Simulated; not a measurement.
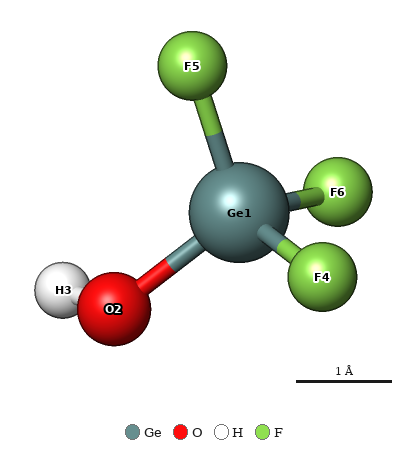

*The structure as given in the input (ball-and-stick view, seen at a tilt; atoms are numbered from 1 in the order of the input). Sticks mark near contacts.*

# GeHOF3: molecular dynamics (part 1 of 5)

The run: molecular dynamics of GeHOF3. Method and program: RHF/def2-SVP.

It belongs to a series of runs on one base structure; here: dynamics from the start. Figures and captions count atoms from 1; the log counts them from 0 in places.

The input:
```yaml
crystal:
  periodic: [false, false, false]
  atoms:
    - { symbol: Ge, position_ang: [-0.015232, -0.019759, 0.027042] }
    - { symbol: O, position_ang: [-0.027088, -0.074079, 1.733318] }
    - { symbol: H, position_ang: [-0.84768, -0.186168, 2.191233] }
    - { symbol: F, position_ang: [1.575479, 0.013597, -0.515647] }
    - { symbol: F, position_ang: [-0.806588, 1.341945, -0.580098] }
    - { symbol: F, position_ang: [-0.786791, -1.356936, -0.65695] }
basis:
  gaussian: { orbitals: def2-SVP }
hamiltonian:
  xc: hf
md:
  timestep: 0.5
  n_steps: 250
  ensemble: nvt_nose_hoover
  temperature: 400.0
  initial_velocities: maxwell_boltzmann
  seed: 395184
```

Run on 2 threads of Intel Xeon (Granite Rapids), 32 GiB of memory available, shared host.

Run as:
```bash
dft run input.yaml --threads 2 --pin off --max-ram 3072MiB --backend cpu --events-out ev --progress --plain --runs-dir out
```

What the program printed:
```
Engine: dft, x86_64-unknown-linux-gnu
Functional definition: HF
  exchange = exact_x
  correlation = 0
945 factors; integrals over basis functions are off by at most 2.6e-4 eV
mean field evaluation 1: about -66628.7004 eV, gradient 4.8e1 eV
mean field evaluation 2: about -66628.7499 eV, gradient 4.8e1 eV
mean field evaluation 4: about -66632.5154 eV, gradient 2.5e0 eV
mean field evaluation 8: about -66632.5353 eV, gradient 7.4e-5 eV
mean field -66632.53532518 eV, -2448.7005080457 hartree, gradient 1.8e-5 eV, S^2 0.000000; 0 other end points of the search recorded, 0 dependent functions left out
the calculation of the forces begins
reference -66632.53532518 eV, -2448.7005080457 hartree; 34, 34 occupied and 59, 59 virtual orbitals, 945 factors
md step     0: t =     0.00 fs  T =   400.0 K  F+E_penalty+E_count = -66632.53532518 eV  E_kin = 0.206816 eV  conserved = -66632.32850918 eV  (33 SCF iters)
these checks for a lower state are left out or cut short: starts, cluster_reference, orbital_swaps, neighbouring_geometries, increment
945 factors; integrals over basis functions are off by at most 2.6e-4 eV
mean field evaluation 16: about -66632.5335 eV, gradient 4.2e-3 eV
mean field -66632.53346924 eV, -2448.7004398414 hartree, gradient 4.8e-5 eV, S^2 0.000000; 0 other end points of the search recorded, 0 dependent functions left out
the calculation of the forces begins
reference -66632.53346924 eV, -2448.7004398414 hartree; 34, 34 occupied and 59, 59 virtual orbitals, 945 factors
md step     1: t =     0.50 fs  T =   396.5 K  F+E_penalty+E_count = -66632.53346924 eV  E_kin = 0.204999 eV  conserved = -66632.32847049 eV  (33 SCF iters)
[... from here on the SCF iterations and repeated set-up lines of each step are left out, up to the last step ...]
md step     2: t =     1.00 fs  T =   387.0 K  F+E_penalty+E_count = -66632.52846770 eV  E_kin = 0.200109 eV  conserved = -66632.32835903 eV  (33 SCF iters)
md step     3: t =     1.50 fs  T =   374.9 K  F+E_penalty+E_count = -66632.52207632 eV  E_kin = 0.193839 eV  conserved = -66632.32823752 eV  (33 SCF iters)
md step     4: t =     2.00 fs  T =   363.7 K  F+E_penalty+E_count = -66632.51620956 eV  E_kin = 0.188046 eV  conserved = -66632.32816562 eV  (33 SCF iters)
md step     5: t =     2.50 fs  T =   355.5 K  F+E_penalty+E_count = -66632.51199980 eV  E_kin = 0.183828 eV  conserved = -66632.32817507 eV  (33 SCF iters)
md step     6: t =     3.00 fs  T =   350.1 K  F+E_penalty+E_count = -66632.50929294 eV  E_kin = 0.181040 eV  conserved = -66632.32825920 eV  (33 SCF iters)
md step     7: t =     3.50 fs  T =   345.0 K  F+E_penalty+E_count = -66632.50675950 eV  E_kin = 0.178395 eV  conserved = -66632.32837437 eV  (33 SCF iters)
md step     8: t =     4.00 fs  T =   336.8 K  F+E_penalty+E_count = -66632.50259394 eV  E_kin = 0.174154 eV  conserved = -66632.32845461 eV  (33 SCF iters)
md step     9: t =     4.50 fs  T =   323.2 K  F+E_penalty+E_count = -66632.49555100 eV  E_kin = 0.167130 eV  conserved = -66632.32844241 eV  (33 SCF iters)
md step    10: t =     5.00 fs  T =   304.7 K  F+E_penalty+E_count = -66632.48582265 eV  E_kin = 0.157523 eV  conserved = -66632.32832827 eV  (33 SCF iters)
md step    11: t =     5.50 fs  T =   284.4 K  F+E_penalty+E_count = -66632.47515651 eV  E_kin = 0.147023 eV  conserved = -66632.32817151 eV  (33 SCF iters)
md step    12: t =     6.00 fs  T =   266.7 K  F+E_penalty+E_count = -66632.46593414 eV  E_kin = 0.137911 eV  conserved = -66632.32807072 eV  (33 SCF iters)
md step    13: t =     6.50 fs  T =   254.6 K  F+E_penalty+E_count = -66632.45968440 eV  E_kin = 0.131654 eV  conserved = -66632.32809082 eV  (33 SCF iters)
md step    14: t =     7.00 fs  T =   247.5 K  F+E_penalty+E_count = -66632.45611384 eV  E_kin = 0.127979 eV  conserved = -66632.32820901 eV  (33 SCF iters)
md step    15: t =     7.50 fs  T =   242.1 K  F+E_penalty+E_count = -66632.45344021 eV  E_kin = 0.125196 eV  conserved = -66632.32833458 eV  (33 SCF iters)
md step    16: t =     8.00 fs  T =   234.9 K  F+E_penalty+E_count = -66632.44974318 eV  E_kin = 0.121469 eV  conserved = -66632.32838229 eV  (33 SCF iters)
md step    17: t =     8.50 fs  T =   224.5 K  F+E_penalty+E_count = -66632.44426401 eV  E_kin = 0.116064 eV  conserved = -66632.32832822 eV  (33 SCF iters)
md step    18: t =     9.00 fs  T =   212.2 K  F+E_penalty+E_count = -66632.43780233 eV  E_kin = 0.109740 eV  conserved = -66632.32821135 eV  (33 SCF iters)
md step    19: t =     9.50 fs  T =   201.6 K  F+E_penalty+E_count = -66632.43214513 eV  E_kin = 0.104218 eV  conserved = -66632.32809869 eV  (54 SCF iters)
md step    20: t =    10.00 fs  T =   195.7 K  F+E_penalty+E_count = -66632.42903565 eV  E_kin = 0.101184 eV  conserved = -66632.32804745 eV  (34 SCF iters)
md step    21: t =    10.50 fs  T =   196.1 K  F+E_penalty+E_count = -66632.42927073 eV  E_kin = 0.101411 eV  conserved = -66632.32808226 eV  (33 SCF iters)
md step    22: t =    11.00 fs  T =   201.9 K  F+E_penalty+E_count = -66632.43230870 eV  E_kin = 0.104374 eV  conserved = -66632.32818707 eV  (33 SCF iters)
md step    23: t =    11.50 fs  T =   209.9 K  F+E_penalty+E_count = -66632.43652556 eV  E_kin = 0.108501 eV  conserved = -66632.32831017 eV  (33 SCF iters)
md step    24: t =    12.00 fs  T =   216.6 K  F+E_penalty+E_count = -66632.44003271 eV  E_kin = 0.111972 eV  conserved = -66632.32838371 eV  (33 SCF iters)
md step    25: t =    12.50 fs  T =   220.0 K  F+E_penalty+E_count = -66632.44172840 eV  E_kin = 0.113733 eV  conserved = -66632.32835893 eV  (33 SCF iters)
md step    26: t =    13.00 fs  T =   220.8 K  F+E_penalty+E_count = -66632.44202416 eV  E_kin = 0.114187 eV  conserved = -66632.32824450 eV  (33 SCF iters)
md step    27: t =    13.50 fs  T =   222.5 K  F+E_penalty+E_count = -66632.44267922 eV  E_kin = 0.115017 eV  conserved = -66632.32811576 eV  (33 SCF iters)
md step    28: t =    14.00 fs  T =   228.4 K  F+E_penalty+E_count = -66632.44564307 eV  E_kin = 0.118078 eV  conserved = -66632.32806926 eV  (33 SCF iters)
md step    29: t =    14.50 fs  T =   239.9 K  F+E_penalty+E_count = -66632.45160951 eV  E_kin = 0.124021 eV  conserved = -66632.32814714 eV  (33 SCF iters)
md step    30: t =    15.00 fs  T =   254.7 K  F+E_penalty+E_count = -66632.45939458 eV  E_kin = 0.131712 eV  conserved = -66632.32830074 eV  (34 SCF iters)
md step    31: t =    15.50 fs  T =   268.7 K  F+E_penalty+E_count = -66632.46666304 eV  E_kin = 0.138916 eV  conserved = -66632.32843154 eV  (33 SCF iters)
md step    32: t =    16.00 fs  T =   277.9 K  F+E_penalty+E_count = -66632.47140972 eV  E_kin = 0.143699 eV  conserved = -66632.32846684 eV  (33 SCF iters)
md step    33: t =    16.50 fs  T =   281.4 K  F+E_penalty+E_count = -66632.47307943 eV  E_kin = 0.145509 eV  conserved = -66632.32840173 eV  (33 SCF iters)
md step    34: t =    17.00 fs  T =   281.0 K  F+E_penalty+E_count = -66632.47267213 eV  E_kin = 0.145295 eV  conserved = -66632.32828692 eV  (34 SCF iters)
md step    35: t =    17.50 fs  T =   280.0 K  F+E_penalty+E_count = -66632.47197876 eV  E_kin = 0.144778 eV  conserved = -66632.32819004 eV  (33 SCF iters)
md step    36: t =    18.00 fs  T =   281.3 K  F+E_penalty+E_count = -66632.47252491 eV  E_kin = 0.145435 eV  conserved = -66632.32816154 eV  (34 SCF iters)
md step    37: t =    18.50 fs  T =   285.7 K  F+E_penalty+E_count = -66632.47476560 eV  E_kin = 0.147707 eV  conserved = -66632.32821656 eV  (33 SCF iters)
md step    38: t =    19.00 fs  T =   291.6 K  F+E_penalty+E_count = -66632.47783766 eV  E_kin = 0.150754 eV  conserved = -66632.32833086 eV  (34 SCF iters)
md step    39: t =    19.50 fs  T =   295.6 K  F+E_penalty+E_count = -66632.47994326 eV  E_kin = 0.152834 eV  conserved = -66632.32844891 eV  (33 SCF iters)
md step    40: t =    20.00 fs  T =   294.3 K  F+E_penalty+E_count = -66632.47922907 eV  E_kin = 0.152159 eV  conserved = -66632.32850515 eV  (33 SCF iters)
md step    41: t =    20.50 fs  T =   286.0 K  F+E_penalty+E_count = -66632.47480273 eV  E_kin = 0.147874 eV  conserved = -66632.32845977 eV  (33 SCF iters)
md step    42: t =    21.00 fs  T =   272.0 K  F+E_penalty+E_count = -66632.46733302 eV  E_kin = 0.140627 eV  conserved = -66632.32833155 eV  (34 SCF iters)
md step    43: t =    21.50 fs  T =   255.8 K  F+E_penalty+E_count = -66632.45874606 eV  E_kin = 0.132264 eV  conserved = -66632.32819871 eV  (33 SCF iters)
md step    44: t =    22.00 fs  T =   241.2 K  F+E_penalty+E_count = -66632.45103918 eV  E_kin = 0.124696 eV  conserved = -66632.32814911 eV  (33 SCF iters)
md step    45: t =    22.50 fs  T =   229.5 K  F+E_penalty+E_count = -66632.44496932 eV  E_kin = 0.118650 eV  conserved = -66632.32821150 eV  (33 SCF iters)
md step    46: t =    23.00 fs  T =   219.1 K  F+E_penalty+E_count = -66632.43962158 eV  E_kin = 0.113266 eV  conserved = -66632.32833210 eV  (33 SCF iters)
md step    47: t =    23.50 fs  T =   206.6 K  F+E_penalty+E_count = -66632.43319918 eV  E_kin = 0.106839 eV  conserved = -66632.32842035 eV  (33 SCF iters)
md step    48: t =    24.00 fs  T =   189.7 K  F+E_penalty+E_count = -66632.42437678 eV  E_kin = 0.098100 eV  conserved = -66632.32841693 eV  (33 SCF iters)
md step    49: t =    24.50 fs  T =   168.5 K  F+E_penalty+E_count = -66632.41321342 eV  E_kin = 0.087103 eV  conserved = -66632.32832550 eV  (33 SCF iters)
md step    50: t =    25.00 fs  T =   145.5 K  F+E_penalty+E_count = -66632.40112366 eV  E_kin = 0.075210 eV  conserved = -66632.32819697 eV  (33 SCF iters)
md step    51: t =    25.50 fs  T =   124.5 K  F+E_penalty+E_count = -66632.39010960 eV  E_kin = 0.064360 eV  conserved = -66632.32809363 eV  (33 SCF iters)
md step    52: t =    26.00 fs  T =   108.6 K  F+E_penalty+E_count = -66632.38179056 eV  E_kin = 0.056129 eV  conserved = -66632.32805963 eV  (53 SCF iters)
md step    53: t =    26.50 fs  T =    98.7 K  F+E_penalty+E_count = -66632.37670338 eV  E_kin = 0.051047 eV  conserved = -66632.32810576 eV  (33 SCF iters)
md step    54: t =    27.00 fs  T =    93.7 K  F+E_penalty+E_count = -66632.37413044 eV  E_kin = 0.048422 eV  conserved = -66632.32820660 eV  (34 SCF iters)
md step    55: t =    27.50 fs  T =    90.4 K  F+E_penalty+E_count = -66632.37250736 eV  E_kin = 0.046746 eV  conserved = -66632.32830831 eV  (33 SCF iters)
md step    56: t =    28.00 fs  T =    86.1 K  F+E_penalty+E_count = -66632.37027501 eV  E_kin = 0.044521 eV  conserved = -66632.32834952 eV  (33 SCF iters)
md step    57: t =    28.50 fs  T =    79.6 K  F+E_penalty+E_count = -66632.36682764 eV  E_kin = 0.041175 eV  conserved = -66632.32829507 eV  (33 SCF iters)
md step    58: t =    29.00 fs  T =    72.6 K  F+E_penalty+E_count = -66632.36302929 eV  E_kin = 0.037549 eV  conserved = -66632.32816768 eV  (33 SCF iters)
md step    59: t =    29.50 fs  T =    68.7 K  F+E_penalty+E_count = -66632.36083856 eV  E_kin = 0.035523 eV  conserved = -66632.32804690 eV  (33 SCF iters)
md step    60: t =    30.00 fs  T =    71.3 K  F+E_penalty+E_count = -66632.36208962 eV  E_kin = 0.036846 eV  conserved = -66632.32801946 eV  (33 SCF iters)
md step    61: t =    30.50 fs  T =    81.1 K  F+E_penalty+E_count = -66632.36719190 eV  E_kin = 0.041906 eV  conserved = -66632.32811145 eV  (33 SCF iters)
md step    62: t =    31.00 fs  T =    95.5 K  F+E_penalty+E_count = -66632.37474363 eV  E_kin = 0.049364 eV  conserved = -66632.32826577 eV  (33 SCF iters)
md step    63: t =    31.50 fs  T =   110.2 K  F+E_penalty+E_count = -66632.38238589 eV  E_kin = 0.056956 eV  conserved = -66632.32838800 eV  (33 SCF iters)
md step    64: t =    32.00 fs  T =   121.6 K  F+E_penalty+E_count = -66632.38822731 eV  E_kin = 0.062853 eV  conserved = -66632.32841547 eV  (33 SCF iters)
md step    65: t =    32.50 fs  T =   128.8 K  F+E_penalty+E_count = -66632.39181842 eV  E_kin = 0.066603 eV  conserved = -66632.32834974 eV  (33 SCF iters)
md step    66: t =    33.00 fs  T =   133.7 K  F+E_penalty+E_count = -66632.39415791 eV  E_kin = 0.069150 eV  conserved = -66632.32824158 eV  (33 SCF iters)
md step    67: t =    33.50 fs  T =   139.5 K  F+E_penalty+E_count = -66632.39692368 eV  E_kin = 0.072109 eV  conserved = -66632.32815495 eV  (33 SCF iters)
md step    68: t =    34.00 fs  T =   148.5 K  F+E_penalty+E_count = -66632.40147053 eV  E_kin = 0.076788 eV  conserved = -66632.32813651 eV  (33 SCF iters)
md step    69: t =    34.50 fs  T =   161.4 K  F+E_penalty+E_count = -66632.40808399 eV  E_kin = 0.083465 eV  conserved = -66632.32819922 eV  (33 SCF iters)
md step    70: t =    35.00 fs  T =   176.3 K  F+E_penalty+E_count = -66632.41576762 eV  E_kin = 0.091170 eV  conserved = -66632.32831838 eV  (34 SCF iters)
md step    71: t =    35.50 fs  T =   189.7 K  F+E_penalty+E_count = -66632.42263534 eV  E_kin = 0.098072 eV  conserved = -66632.32843858 eV  (33 SCF iters)
md step    72: t =    36.00 fs  T =   197.9 K  F+E_penalty+E_count = -66632.42678616 eV  E_kin = 0.102333 eV  conserved = -66632.32849493 eV  (33 SCF iters)
md step    73: t =    36.50 fs  T =   199.4 K  F+E_penalty+E_count = -66632.42731038 eV  E_kin = 0.103078 eV  conserved = -66632.32844836 eV  (33 SCF iters)
md step    74: t =    37.00 fs  T =   195.2 K  F+E_penalty+E_count = -66632.42487413 eV  E_kin = 0.100946 eV  conserved = -66632.32831972 eV  (34 SCF iters)
md step    75: t =    37.50 fs  T =   189.1 K  F+E_penalty+E_count = -66632.42138435 eV  E_kin = 0.097760 eV  conserved = -66632.32819019 eV  (33 SCF iters)
md step    76: t =    38.00 fs  T =   184.4 K  F+E_penalty+E_count = -66632.41876156 eV  E_kin = 0.095349 eV  conserved = -66632.32814948 eV  (33 SCF iters)
md step    77: t =    38.50 fs  T =   182.4 K  F+E_penalty+E_count = -66632.41760693 eV  E_kin = 0.094291 eV  conserved = -66632.32822431 eV  (33 SCF iters)
md step    78: t =    39.00 fs  T =   180.9 K  F+E_penalty+E_count = -66632.41680447 eV  E_kin = 0.093530 eV  conserved = -66632.32835570 eV  (33 SCF iters)
md step    79: t =    39.50 fs  T =   176.4 K  F+E_penalty+E_count = -66632.41439045 eV  E_kin = 0.091196 eV  conserved = -66632.32844823 eV  (33 SCF iters)
md step    80: t =    40.00 fs  T =   166.3 K  F+E_penalty+E_count = -66632.40897830 eV  E_kin = 0.085959 eV  conserved = -66632.32844178 eV  (33 SCF iters)
md step    81: t =    40.50 fs  T =   150.7 K  F+E_penalty+E_count = -66632.40068183 eV  E_kin = 0.077920 eV  conserved = -66632.32834359 eV  (33 SCF iters)
md step    82: t =    41.00 fs  T =   132.6 K  F+E_penalty+E_count = -66632.39102981 eV  E_kin = 0.068545 eV  conserved = -66632.32820989 eV  (33 SCF iters)
md step    83: t =    41.50 fs  T =   115.8 K  F+E_penalty+E_count = -66632.38211118 eV  E_kin = 0.059858 eV  conserved = -66632.32810752 eV  (33 SCF iters)
md step    84: t =    42.00 fs  T =   103.3 K  F+E_penalty+E_count = -66632.37553204 eV  E_kin = 0.053420 eV  conserved = -66632.32808202 eV  (33 SCF iters)
md step    85: t =    42.50 fs  T =    96.0 K  F+E_penalty+E_count = -66632.37169167 eV  E_kin = 0.049628 eV  conserved = -66632.32814172 eV  (54 SCF iters)
md step    86: t =    43.00 fs  T =    92.0 K  F+E_penalty+E_count = -66632.36965067 eV  E_kin = 0.047577 eV  conserved = -66632.32825475 eV  (33 SCF iters)
md step    87: t =    43.50 fs  T =    88.1 K  F+E_penalty+E_count = -66632.36764199 eV  E_kin = 0.045566 eV  conserved = -66632.32835872 eV  (34 SCF iters)
md step    88: t =    44.00 fs  T =    81.3 K  F+E_penalty+E_count = -66632.36405594 eV  E_kin = 0.042049 eV  conserved = -66632.32838653 eV  (33 SCF iters)
md step    89: t =    44.50 fs  T =    70.9 K  F+E_penalty+E_count = -66632.35847575 eV  E_kin = 0.036638 eV  conserved = -66632.32830603 eV  (33 SCF iters)
md step    90: t =    45.00 fs  T =    59.1 K  F+E_penalty+E_count = -66632.35214519 eV  E_kin = 0.030538 eV  conserved = -66632.32815351 eV  (34 SCF iters)
md step    91: t =    45.50 fs  T =    50.2 K  F+E_penalty+E_count = -66632.34738895 eV  E_kin = 0.025977 eV  conserved = -66632.32802428 eV  (34 SCF iters)
md step    92: t =    46.00 fs  T =    48.0 K  F+E_penalty+E_count = -66632.34616521 eV  E_kin = 0.024831 eV  conserved = -66632.32800780 eV  (34 SCF iters)
md step    93: t =    46.50 fs  T =    52.9 K  F+E_penalty+E_count = -66632.34872822 eV  E_kin = 0.027351 eV  conserved = -66632.32811459 eV  (35 SCF iters)
md step    94: t =    47.00 fs  T =    61.9 K  F+E_penalty+E_count = -66632.35346727 eV  E_kin = 0.032012 eV  conserved = -66632.32826715 eV  (33 SCF iters)
md step    95: t =    47.50 fs  T =    70.8 K  F+E_penalty+E_count = -66632.35805685 eV  E_kin = 0.036591 eV  conserved = -66632.32836445 eV  (33 SCF iters)
md step    96: t =    48.00 fs  T =    76.6 K  F+E_penalty+E_count = -66632.36098397 eV  E_kin = 0.039627 eV  conserved = -66632.32835472 eV  (33 SCF iters)
md step    97: t =    48.50 fs  T =    79.7 K  F+E_penalty+E_count = -66632.36236538 eV  E_kin = 0.041212 eV  conserved = -66632.32825758 eV  (33 SCF iters)
md step    98: t =    49.00 fs  T =    82.7 K  F+E_penalty+E_count = -66632.36368329 eV  E_kin = 0.042764 eV  conserved = -66632.32813667 eV  (33 SCF iters)
md step    99: t =    49.50 fs  T =    89.2 K  F+E_penalty+E_count = -66632.36681578 eV  E_kin = 0.046096 eV  conserved = -66632.32805855 eV  (33 SCF iters)
md step   100: t =    50.00 fs  T =   101.3 K  F+E_penalty+E_count = -66632.37298984 eV  E_kin = 0.052402 eV  conserved = -66632.32806321 eV  (33 SCF iters)
md step   101: t =    50.50 fs  T =   119.2 K  F+E_penalty+E_count = -66632.38213692 eV  E_kin = 0.061622 eV  conserved = -66632.32815126 eV  (34 SCF iters)
md step   102: t =    51.00 fs  T =   140.1 K  F+E_penalty+E_count = -66632.39287499 eV  E_kin = 0.072418 eV  conserved = -66632.32828415 eV  (33 SCF iters)
md step   103: t =    51.50 fs  T =   160.1 K  F+E_penalty+E_count = -66632.40311721 eV  E_kin = 0.082773 eV  conserved = -66632.32839707 eV  (33 SCF iters)
md step   104: t =    52.00 fs  T =   175.9 K  F+E_penalty+E_count = -66632.41108890 eV  E_kin = 0.090969 eV  conserved = -66632.32842710 eV  (33 SCF iters)
md step   105: t =    52.50 fs  T =   186.7 K  F+E_penalty+E_count = -66632.41629355 eV  E_kin = 0.096526 eV  conserved = -66632.32835273 eV  (34 SCF iters)
md step   106: t =    53.00 fs  T =   194.3 K  F+E_penalty+E_count = -66632.41982384 eV  E_kin = 0.100485 eV  conserved = -66632.32822059 eV  (33 SCF iters)
md step   107: t =    53.50 fs  T =   202.5 K  F+E_penalty+E_count = -66632.42364231 eV  E_kin = 0.104709 eV  conserved = -66632.32812580 eV  (33 SCF iters)
md step   108: t =    54.00 fs  T =   213.8 K  F+E_penalty+E_count = -66632.42915427 eV  E_kin = 0.110533 eV  conserved = -66632.32814401 eV  (33 SCF iters)
md step   109: t =    54.50 fs  T =   227.6 K  F+E_penalty+E_count = -66632.43608679 eV  E_kin = 0.117694 eV  conserved = -66632.32826833 eV  (34 SCF iters)
md step   110: t =    55.00 fs  T =   240.6 K  F+E_penalty+E_count = -66632.44258521 eV  E_kin = 0.124424 eV  conserved = -66632.32841507 eV  (33 SCF iters)
md step   111: t =    55.50 fs  T =   248.7 K  F+E_penalty+E_count = -66632.44644959 eV  E_kin = 0.128610 eV  conserved = -66632.32849179 eV  (33 SCF iters)
md step   112: t =    56.00 fs  T =   249.7 K  F+E_penalty+E_count = -66632.44652688 eV  E_kin = 0.129128 eV  conserved = -66632.32846067 eV  (33 SCF iters)
md step   113: t =    56.50 fs  T =   244.5 K  F+E_penalty+E_count = -66632.44330875 eV  E_kin = 0.126430 eV  conserved = -66632.32835011 eV  (33 SCF iters)
md step   114: t =    57.00 fs  T =   236.3 K  F+E_penalty+E_count = -66632.43852238 eV  E_kin = 0.122170 eV  conserved = -66632.32822440 eV  (34 SCF iters)
md step   115: t =    57.50 fs  T =   228.7 K  F+E_penalty+E_count = -66632.43414364 eV  E_kin = 0.118262 eV  conserved = -66632.32814543 eV  (34 SCF iters)
md step   116: t =    58.00 fs  T =   224.2 K  F+E_penalty+E_count = -66632.43142095 eV  E_kin = 0.115922 eV  conserved = -66632.32814762 eV  (33 SCF iters)
md step   117: t =    58.50 fs  T =   222.7 K  F+E_penalty+E_count = -66632.43032454 eV  E_kin = 0.115128 eV  conserved = -66632.32822739 eV  (33 SCF iters)
md step   118: t =    59.00 fs  T =   221.8 K  F+E_penalty+E_count = -66632.42960198 eV  E_kin = 0.114673 eV  conserved = -66632.32834447 eV  (53 SCF iters)
md step   119: t =    59.50 fs  T =   218.1 K  F+E_penalty+E_count = -66632.42742206 eV  E_kin = 0.112786 eV  conserved = -66632.32843451 eV  (33 SCF iters)
md step   120: t =    60.00 fs  T =   209.1 K  F+E_penalty+E_count = -66632.42239172 eV  E_kin = 0.108130 eV  conserved = -66632.32843610 eV  (34 SCF iters)
md step   121: t =    60.50 fs  T =   194.8 K  F+E_penalty+E_count = -66632.41450046 eV  E_kin = 0.100704 eV  conserved = -66632.32832917 eV  (33 SCF iters)
md step   122: t =    61.00 fs  T =   178.1 K  F+E_penalty+E_count = -66632.40540450 eV  E_kin = 0.092110 eV  conserved = -66632.32816154 eV  (33 SCF iters)
```

Run time: the run behind this (6 atoms in its input) took 2.7 min (wall time) on 2 threads of Intel Xeon 6975P-C (Granite Rapids). The machine was shared, so the time is rough. The program was a development build.
